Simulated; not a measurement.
```sh
dft run in.yaml --threads 4 --pin off --events-out ev --progress --plain --max-ram 9574MiB
```

```yaml
crystal:
  periodic: [false, false, false]
  atoms:
    - {symbol: Ge, position_ang: [-1.151911, -0.081292, -0.196371]}
    - {symbol: H, position_ang: [-1.465106, -0.991178, -1.405509]}
    - {symbol: H, position_ang: [-2.480757, 0.409765, 0.420820]}
    - {symbol: C, position_ang: [-0.004045, -0.942233, 1.104144]}
    - {symbol: O, position_ang: [-0.206632, 1.329440, -0.754199]}
    - {symbol: H, position_ang: [-0.492536, -1.821309, 1.527068]}
    - {symbol: H, position_ang: [0.926992, -1.249724, 0.627165]}
    - {symbol: H, position_ang: [0.226545, -0.243967, 1.909306]}
    - {symbol: H, position_ang: [-0.662728, 1.846026, -1.421059]}
basis:
  gaussian: {orbitals: def2-TZVPP}
correlation: {method: ccsd_t}
```

Work out the structure from the coordinates.

The molecule is CH6GeO. This geometry has Cs symmetry. Coordination: 1 Ge tetrahedral; 1 C tetrahedral; 1 O bent.

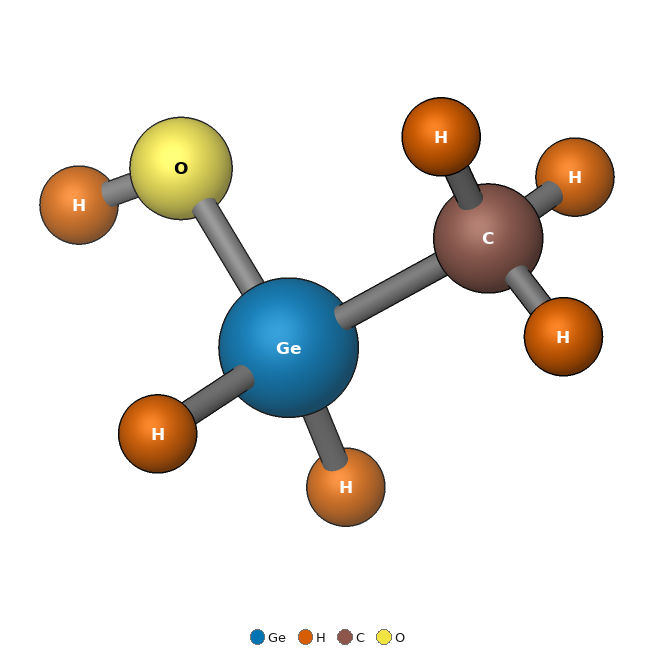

Timing: the CCSD(T)/def2-TZVPP run behind this (9 atoms in its input) took 37 s of wall time on 4 threads of Arm Neoverse V2. The host was shared, and the program was a development build.
